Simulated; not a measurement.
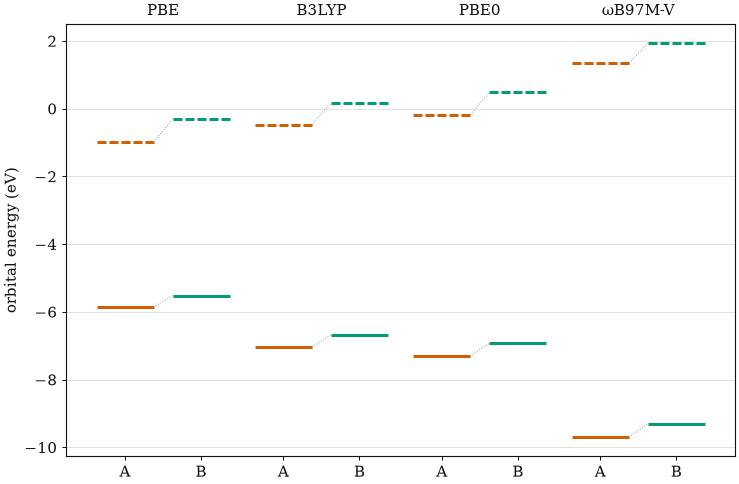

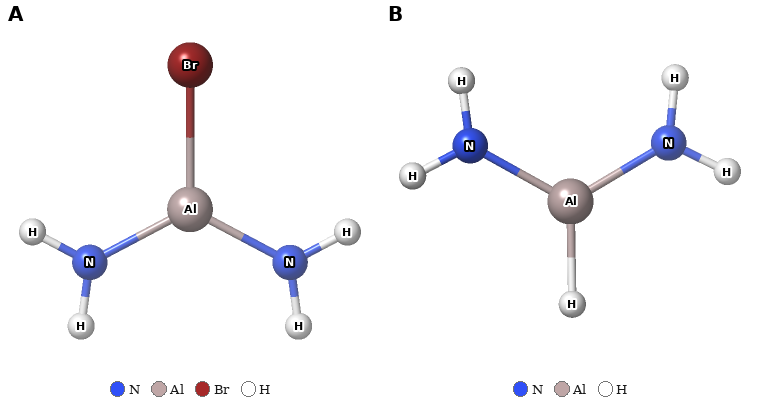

One change: A, AlN₂H₄Br (SMILES [NH2][Al]([NH2])[Br]), becomes B, AlN₂H₅ (SMILES [NH2][AlH][NH2]). Br on Al is replaced by H. HOMO (solid) and LUMO (dashed) computed in def2-TZVPP at PBE0-D4/def2-TZVP geometries, both minima by their frequencies, gas phase. Empty levels above zero depend strongly on the basis.

### What does the change do to HOMO and LUMO?

PBE: the HOMO rises by 0.33 eV, the LUMO rises by 0.68 eV, and the separation goes from 4.87 to 5.22 eV. B3LYP: the HOMO rises by 0.36 eV, the LUMO rises by 0.65 eV, and the separation goes from 6.57 to 6.85 eV. PBE0: the HOMO rises by 0.37 eV, the LUMO rises by 0.65 eV, and the separation goes from 7.12 to 7.41 eV. ωB97M-V: the HOMO rises by 0.38 eV, the LUMO rises by 0.59 eV, and the separation goes from 11.03 to 11.24 eV.

### Do the functionals agree on the effect?

They agree on the direction for both levels; the HOMO shift lies between 0.33 and 0.38 eV and the LUMO shift between 0.59 and 0.68 eV, while the separations themselves differ by up to 6.2 eV between functionals.
